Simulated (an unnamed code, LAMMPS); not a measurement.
# Glassy Ca3Al2Si3O12 (120 atoms) in motion, part 2 of 3

Aim: follow glassy Ca3Al2Si3O12 (120 atoms) for a short time with forces from DFT, then look at structure and electrons in the last frame.

unnamed code; Kohn-Sham DFT, PBE, PAW (set soft_2), plane waves.

The cell: 12 Al, 18 Ca, 72 O and 18 Si. The quench rate of 10 K/ps is many orders above laboratory rates. The network of bonds at the start is that of the classical potential that made the cell. The Brillouin zone is sampled at Γ only, in a cell whose shortest periodic width is 12 Å.

So far. Step 3 (Single point at the start): Neighbours are counted within 3.08 Å (O-Ca), 2.12 Å (O-Si), 2.33 Å (O-Al).

## Step 4: Dynamics at 900 K

A Langevin thermostat couples each atom to a heat bath, at the price of damped dynamics. The time step is 1.0 fs.

The input, input.yaml:

```yaml
crystal:
  lattice:
    - [11.66705, 0.0, 0.0]
    - [0.0, 11.66705, 0.0]
    - [0.0, 0.0, 11.66705]
  atoms:
    [... the 120 atom lines of step 3 ...]
kpoints:
  mp_grid: { grid: [1, 1, 1] }
hamiltonian:
  xc: pbe
scf:
  occupations: { method: fermi_dirac, width: 0.078 }
output:
  forces: true
md:
  timestep: 1.0
  n_steps: 178
  ensemble: nvt_langevin
  temperature: 900
  initial_velocities: maxwell_boltzmann
  seed: 9158
```

Started as:

```
$ dft run input.yaml --threads 4 --pin off --max-ram 8192MiB --backend cpu --events-out ev --progress --plain --runs-dir out
```

Numbers of over 12 decimals in the logs are rounded to 6 here.

The program printed:

```text
Warning: md: disabling space-group detection — thermal motion breaks the input geometry's symmetry, so no spatial operation reduces the k-mesh or symmetrises the density; time reversal is kept, so that k and −k are solved as one point where they differ and the mesh holds both, and exact exchange and, on two spinor components, a DFT+U term hold to it where the run has them: [...]
[...]
Crystal: 120 atoms, lattice volume = 1588.119 Å³
Basis set: ecut = 420 eV, 31103 PW (Γ), exchange–correlation on 160×160×160 points (8 copies of the dense FFT grid, shifted against one another)
Bands: 480, of which v1, the nominal top of the filled ones, is band 360 counted from 1 (359 counted from 0)
Symmetry: 1 space group operations
k-points: 1
[...]
SCF iter   1: F=—  HF=-91612.455156 eV  |F-HF|=—  |Δ(HF+E_count)|=         —  Δρ=2.10e-3  dr2=9.40e-2  ethr=1.77e-3  ⟨swp⟩=7.0  Hψ=2269  notcnv=0  defer=68
[...]
SCF iter   9: F=-91612.467575 eV  HF=-91612.467575 eV  |F-HF|=4.99e-8  |Δ(HF+E_count)|=   3.67e-8  Δρ=2.01e-6  dr2=7.15e-8  ethr=1.39e-11  ⟨swp⟩=3.0  Hψ=1490  notcnv=0
SCF 1 converged in 9 iterations: F = -91612.467575 eV  dr2 = 7.15e-8
[...]
md step     0: t =     0.00 fs  T =   892.5 K  F+E_penalty+E_count = -91612.46757472 eV  E_kin = 13.843746 eV  (9 SCF iters)
[... from here on, the SCF cycles and remarks between the steps are left out ...]
md step     1: t =     1.00 fs  T =   879.3 K  F+E_penalty+E_count = -91612.43411845 eV  E_kin = 13.639182 eV  (9 SCF iters)
md step     2: t =     2.00 fs  T =   885.7 K  F+E_penalty+E_count = -91612.48418954 eV  E_kin = 13.738814 eV  (9 SCF iters)
md step     3: t =     3.00 fs  T =   896.4 K  F+E_penalty+E_count = -91612.64879756 eV  E_kin = 13.903931 eV  (9 SCF iters)
md step     4: t =     4.00 fs  T =   904.4 K  F+E_penalty+E_count = -91612.89680721 eV  E_kin = 14.027929 eV  (9 SCF iters)
md step     5: t =     5.00 fs  T =   921.5 K  F+E_penalty+E_count = -91613.20192112 eV  E_kin = 14.293042 eV  (6 SCF iters)
md step     6: t =     6.00 fs  T =   927.2 K  F+E_penalty+E_count = -91613.50570281 eV  E_kin = 14.382585 eV  (6 SCF iters)
md step     7: t =     7.00 fs  T =   947.9 K  F+E_penalty+E_count = -91613.71849111 eV  E_kin = 14.703162 eV  (7 SCF iters)
md step     8: t =     8.00 fs  T =   965.4 K  F+E_penalty+E_count = -91613.81394350 eV  E_kin = 14.974182 eV  (7 SCF iters)
md step     9: t =     9.00 fs  T =   979.6 K  F+E_penalty+E_count = -91613.76682896 eV  E_kin = 15.194257 eV  (6 SCF iters)
md step    10: t =    10.00 fs  T =   965.6 K  F+E_penalty+E_count = -91613.58236415 eV  E_kin = 14.977717 eV  (9 SCF iters)
md step    11: t =    11.00 fs  T =   942.8 K  F+E_penalty+E_count = -91613.27371502 eV  E_kin = 14.624073 eV  (6 SCF iters)
md step    12: t =    12.00 fs  T =   921.0 K  F+E_penalty+E_count = -91612.84012474 eV  E_kin = 14.285502 eV  (7 SCF iters)
md step    13: t =    13.00 fs  T =   889.6 K  F+E_penalty+E_count = -91612.33111963 eV  E_kin = 13.798356 eV  (7 SCF iters)
md step    14: t =    14.00 fs  T =   836.4 K  F+E_penalty+E_count = -91611.78100246 eV  E_kin = 12.973639 eV  (7 SCF iters)
md step    15: t =    15.00 fs  T =   786.0 K  F+E_penalty+E_count = -91611.21516759 eV  E_kin = 12.191626 eV  (6 SCF iters)
md step    16: t =    16.00 fs  T =   733.4 K  F+E_penalty+E_count = -91610.68829152 eV  E_kin = 11.376161 eV  (7 SCF iters)
md step    17: t =    17.00 fs  T =   702.9 K  F+E_penalty+E_count = -91610.21906531 eV  E_kin = 10.903376 eV  (7 SCF iters)
md step    18: t =    18.00 fs  T =   674.1 K  F+E_penalty+E_count = -91609.82100244 eV  E_kin = 10.455793 eV  (6 SCF iters)
md step    19: t =    19.00 fs  T =   648.6 K  F+E_penalty+E_count = -91609.51925260 eV  E_kin = 10.060905 eV  (6 SCF iters)
md step    20: t =    20.00 fs  T =   616.5 K  F+E_penalty+E_count = -91609.33747934 eV  E_kin = 9.562425 eV  (9 SCF iters)
md step    21: t =    21.00 fs  T =   610.6 K  F+E_penalty+E_count = -91609.28309888 eV  E_kin = 9.471737 eV  (6 SCF iters)
md step    22: t =    22.00 fs  T =   632.9 K  F+E_penalty+E_count = -91609.34756184 eV  E_kin = 9.816337 eV  (6 SCF iters)
md step    23: t =    23.00 fs  T =   644.6 K  F+E_penalty+E_count = -91609.50014263 eV  E_kin = 9.998450 eV  (7 SCF iters)
[...]
md step   171: t =   171.00 fs  T =   903.5 K  F+E_penalty+E_count = -91610.64977554 eV  E_kin = 14.014262 eV  (6 SCF iters)
md step   172: t =   172.00 fs  T =   909.3 K  F+E_penalty+E_count = -91610.89031451 eV  E_kin = 14.104669 eV  (6 SCF iters)
md step   173: t =   173.00 fs  T =   924.8 K  F+E_penalty+E_count = -91611.09783536 eV  E_kin = 14.344072 eV  (7 SCF iters)
md step   174: t =   174.00 fs  T =   933.4 K  F+E_penalty+E_count = -91611.24959460 eV  E_kin = 14.478029 eV  (6 SCF iters)
md step   175: t =   175.00 fs  T =   924.5 K  F+E_penalty+E_count = -91611.32674527 eV  E_kin = 14.340434 eV  (7 SCF iters)
md step   176: t =   176.00 fs  T =   946.0 K  F+E_penalty+E_count = -91611.34416045 eV  E_kin = 14.674042 eV  (6 SCF iters)
md step   177: t =   177.00 fs  T =   944.8 K  F+E_penalty+E_count = -91611.34132261 eV  E_kin = 14.655610 eV  (7 SCF iters)
md step   178: t =   178.00 fs  T =   951.1 K  F+E_penalty+E_count = -91611.33802056 eV  E_kin = 14.753139 eV  (9 SCF iters)
SCF converged after 9 iterations
Free energy (F): -91611.338021 eV
[...]
Internal energy: -91611.338021 eV  (E = F + TS)
E sigma→0 (E₀):  -91611.338021 eV
Entropy (-TS):   -0.000000 eV (-0.000 meV/atom)
Fermi energy:    6.997473 eV
[...]
--- Forces (eV/Å), atoms counted from 1 ---
  atom   1  Al     0.64287820     0.15255702    -1.31755545
  atom   2  Al    -0.29429317    -0.11576357    -0.05966589
  atom   3  Al     0.78047689    -1.27533618    -0.19542175
  atom   4  Al     1.56320665     0.86514924     0.96136319
  atom   5  Al     2.22246072     4.28217022    -1.94634712
  atom   6  Al    -0.29521335     0.62576958     1.59525879
  atom   7  Al    -0.95348821    -1.26959880    -1.35167324
  atom   8  Al    -1.70792225    -1.34467202    -2.21080975
  atom   9  Al    -1.47539552    -2.14615036     0.07082121
  atom  10  Al     1.07405527     0.74206599    -2.74286039
  atom  11  Al    -1.12424882    -3.66940748    -0.82419037
  atom  12  Al    -1.04968549    -1.26846162     0.40981873
  atom  13  Ca     1.07710157     0.11812123    -0.14800836
  atom  14  Ca     0.45166417    -0.54940479    -0.93648495
[...]
atom 119  Si     0.85589273     0.32784259     0.63998147
  atom 120  Si     1.01876478    -0.08838917    -0.88920028
  max |Σ_I F_I| component: 1.56e-4 eV/Å
--- MD trajectory: 178 steps, t = 0.0 → 178.0 fs ---
  final state: T = 951.1 K   F+E_penalty+E_count = -91611.33802056 eV   E_kin = 14.753139 eV
```

Elapsed: 48 min, on 4 threads of Arm Neoverse V1, shared host; peak memory 2.5 GiB.

The program notes that it switched symmetry off.

Rows from the run:

```tsv
time (fs)	T (K)	potential (meV/atom)
0.0	892	0.0
12.0	921	-3.1
24.0	659	23.0
36.0	935	2.1
47.0	833	8.4
59.0	858	8.5
71.0	863	11.9
83.0	870	14.2
95.0	803	28.3
107.0	860	17.9
119.0	862	15.4
131.0	883	23.5
142.0	876	20.7
154.0	912	23.5
166.0	840	23.4
178.0	951	9.4
```

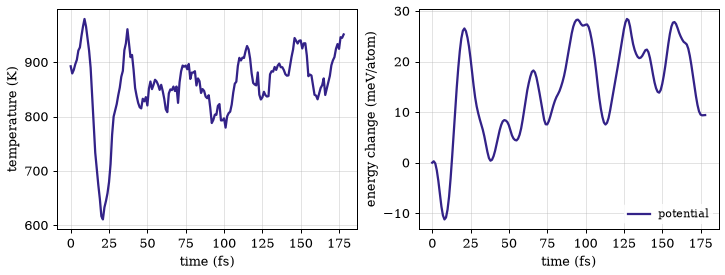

Temperature and energies against time.

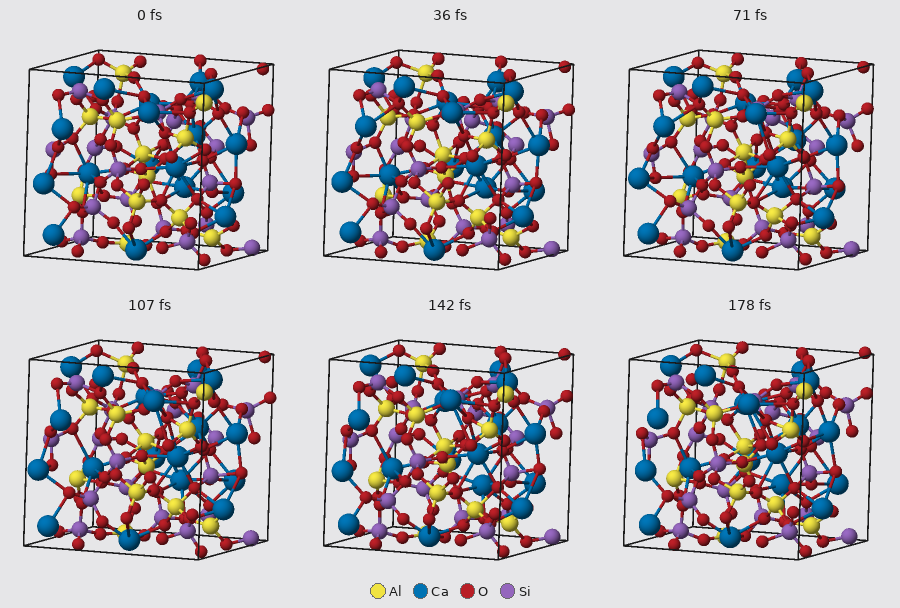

6 frames of the run. Bonds to atoms that aren't drawn are left out.

Mean square displacement from the first frame to the last: Al 0.093 Å², Ca 0.15 Å², O 0.13 Å², Si 0.060 Å².

The mean square displacement by time lag:

```tsv
time lag (fs)	Al (Å²)	Ca (Å²)	O (Å²)	Si (Å²)
1.0	8.6e-5	4.9e-5	1.3e-4	8.1e-5
8.0	0.00515	0.00302	0.00762	0.00473
15.0	0.0156	0.0100	0.0226	0.0135
26.0	0.0333	0.0273	0.0473	0.0254
34.0	0.0424	0.0434	0.0626	0.0312
41.0	0.0472	0.0588	0.0752	0.0369
48.0	0.0500	0.0748	0.0872	0.0440
56.0	0.0534	0.0927	0.0988	0.0521
63.0	0.0574	0.107	0.107	0.0579
74.0	0.0654	0.126	0.118	0.0644
81.0	0.0700	0.135	0.125	0.0675
89.0	0.0738	0.142	0.132	0.0695
```

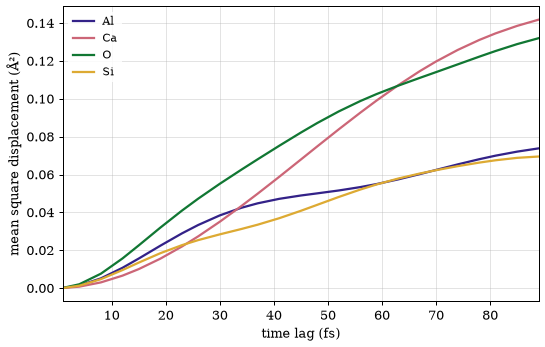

Mean square displacement, plotted against time lag.

Over the second half of 178 fs the temperature averages 872 K with swings of 45 K r.m.s. From first frame to last Ca has the largest mean square displacement, 0.15 Å² at the end; the farthest move is 1.00 Å. The count of bonds goes from 236 in the first frame to 238 in the last, by one set of cutoffs: 6 pairs passed out of them and 8 came within. The run spans 0.18 ps, too short for its means to be equilibrium values.

## Step 5: Distances and neighbours late in the run

The g(r) is a mean over the second half; what follows it is taken at the last frame.

Bonds before and after, by the cutoffs listed below:

```tsv
pair	bonds before	bonds after	mean before (Å)	mean after (Å)	spread before (Å)	spread after (Å)
O-Ca	114	114	2.554	2.508	0.212	0.250
O-Si	72	72	1.611	1.659	0.058	0.074
O-Al	50	52	1.776	1.818	0.097	0.110
```

Density 2.83 g/cm³, 13.23 Å³ an atom.

Mean of 14 frames. g(r), total and by pair (bins of 0.2 Å):

```tsv
r (Å)	total	O-O	O-Ca	O-Si	O-Al	Ca-Ca	Ca-Si
1.50	0.50	0.00	0.00	2.79	0.02	0.00	0.00
1.70	2.46	0.00	0.00	9.64	6.03	0.00	0.00
1.90	0.65	0.00	0.00	0.38	4.84	0.00	0.00
2.10	0.23	0.00	0.93	0.02	0.53	0.00	0.00
2.30	0.59	0.07	3.09	0.03	0.05	0.00	0.00
2.50	0.99	1.40	2.58	0.03	0.08	0.00	0.00
2.70	1.35	2.90	1.46	0.04	0.08	0.00	0.09
2.90	1.06	1.98	0.77	0.16	0.14	0.00	0.98
3.10	0.99	1.19	0.48	0.37	0.49	0.31	2.25
3.30	0.91	0.79	0.49	0.61	0.68	1.41	2.22
3.50	0.96	0.75	0.71	1.06	0.89	1.50	3.20
3.70	1.08	0.80	1.04	1.21	1.21	1.39	2.99
3.90	0.95	0.66	0.81	1.29	1.44	1.56	1.42
4.10	1.10	0.65	1.16	1.63	1.77	1.11	1.13
4.30	1.11	0.80	1.17	1.68	1.49	1.34	0.45
4.50	1.01	0.95	1.15	1.20	1.13	0.56	0.70
4.70	0.91	1.03	1.12	0.75	0.75	0.67	0.54
4.90	1.07	1.21	1.49	0.77	0.76	0.38	0.64
5.10	1.02	1.23	1.17	0.75	0.67	1.04	0.68
5.30	1.02	1.32	0.92	0.77	0.78	0.71	0.65
5.50	0.99	1.16	0.83	0.85	0.89	0.85	0.85
5.70	0.94	0.94	0.81	0.97	1.02	0.96	0.71
```

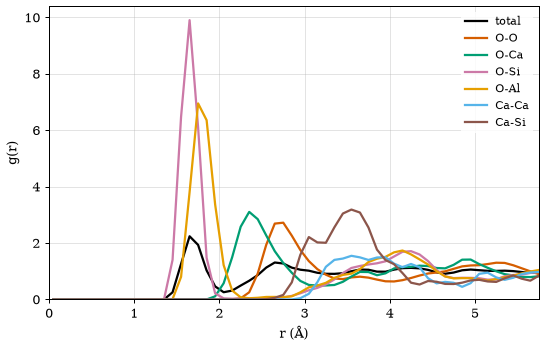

Pair distribution functions, lightly smoothed.

Bonds by pair of elements; cutoffs follow the first minimum of g(r), held within bounds set by covalent radii, and pairs that aren't listed don't count as bonded:

```tsv
pair A-B	cutoff (Å)	bonds	mean length (Å)	spread (Å)	shortest (Å)	B about A	A about B
O-Ca	3.12	114	2.51	0.25	2.06	1.58	6.33
O-Si	2.12	72	1.66	0.074	1.54	1	4
O-Al	2.38	52	1.82	0.11	1.59	0.722	4.33
```

How many atoms have how many bonded neighbours:

```tsv
element	mean	2	3	4	5	6	7	8
Al	4.33	0	0	8	4	0	0	0
Ca	6.33	0	0	2	1	5	9	1
O	3.31	10	31	30	1	0	0	0
Si	4	0	0	18	0	0	0	0
```

Bond angles, per cent of each kind in bins of 5°:

```tsv
angle (°)	O-Ca-O	Ca-O-Si	O-Si-O	O-Al-O	Al-O-Ca
45–50	0.3	0.0	0.0	0.0	0.0
50–55	1.3	0.0	0.0	0.0	0.0
55–60	3.2	0.0	0.0	0.0	0.0
60–65	5.7	0.0	0.0	0.0	0.0
65–70	5.4	0.0	0.0	0.0	0.0
70–75	9.2	0.9	0.0	0.0	0.0
75–80	6.7	0.0	0.0	1.1	0.0
80–85	6.4	6.5	0.0	5.7	6.0
85–90	7.3	12.0	0.0	10.2	16.4
90–95	2.9	7.4	2.8	9.1	9.0
95–100	7.0	5.6	6.5	11.4	3.0
100–105	3.8	7.4	24.1	13.6	10.4
105–110	5.1	9.3	23.1	10.2	11.9
110–115	3.2	3.7	20.4	11.4	9.0
115–120	3.5	7.4	11.1	9.1	10.4
120–125	4.8	12.0	10.2	5.7	4.5
125–130	4.1	5.6	0.9	3.4	3.0
130–135	3.2	9.3	0.9	0.0	4.5
135–140	3.2	4.6	0.0	1.1	4.5
140–145	2.5	4.6	0.0	2.3	3.0
145–150	3.2	2.8	0.0	0.0	1.5
150–155	1.6	0.0	0.0	0.0	1.5
155–160	1.9	0.9	0.0	3.4	1.5
160–165	3.2	0.0	0.0	1.1	0.0
165–170	1.0	0.0	0.0	0.0	0.0
170–175	0.3	0.0	0.0	0.0	0.0
175–180	0.0	0.0	0.0	1.1	0.0
```

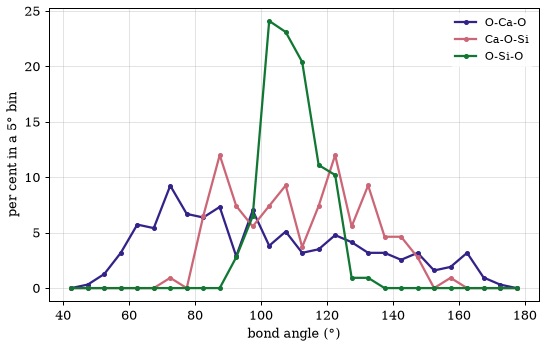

Distributions of the most common bond angles.

Bond angles (no mean is given where the spread exceeds 20°):

```tsv
angle	count	mean (°)	spread (°)
O-Ca-O	314	-	-
Ca-O-Si	108	112	19.5
O-Si-O	108	109	7.9
O-Al-O	88	108	19.3
Al-O-Ca	67	109	18.8
```

Oxygen atoms by the number of network formers (Si, P, Ge, B, Al, As, Ga) bound to them:

```tsv
network formers bound to O	O atoms	per cent
0	0	0
1	20	27.8
2	52	72.2
```

Network units: each former by its oxygen neighbours and how many of them bridge to another former:

```tsv
former	O neighbours	bridging O	atoms
Si	4	2	6
Si	4	3	7
Si	4	4	5
Al	4	3	1
Al	4	4	7
Al	5	5	4
```

Bond length by coordination (bonds to H left out):

```tsv
element	coordination	atoms	mean bond length (Å)
Al	4	8	1.77
Al	5	4	1.89
Ca	4	2	2.40
Ca	5	1	2.30
Ca	6	5	2.51
Ca	7	9	2.54
Ca	8	1	2.50
O	2	10	1.68
O	3	31	2.01
O	4	30	2.23
O	5	1	2.40
```

Rings of the network by King's shortest-path rule, up to 12 atoms, one path for each pair of neighbours; H, halogens, alkali and alkaline-earth atoms are left out, and the last column divides by all other atoms, bonded or not:

```tsv
ring size (atoms)	rings	per network atom
4	2	0.02
6	2	0.02
8	1	0.01
10	8	0.078
12	9	0.088
```

For some of the pairs, g(r) has its first main peak near 2.7 Å (O-O), 2.3 Å (O-Ca), 1.6 Å (O-Si) and 1.8 Å (O-Al). Counting bonds as in the table, 67 % of Al atoms have 4, 50 % of Ca atoms have 7, 43 % of O atoms have 3 and all Si atoms have 4 bonded neighbours. 72 % of the oxygens bridge two formers (Si and Al) and 28 % are non-bridging. The commonest Si unit has 4 oxygens, 3 of them shared with other formers (7 of 18 atoms). Rings of 12 atoms are the most common (41 % of those counted); sizes run from 4 to 12, where the search stops.

[end of part 2 of 3]

[Logs are printed without paths, hosts, clocks, repeated set-up lines and the standing remarks that a program may print on its own settings, such as how far it seeks lower states.]

[Hosts, paths, dates, database ids (printed as entryN), source tags and the programs' standing remarks are cut or masked in the printed files.]
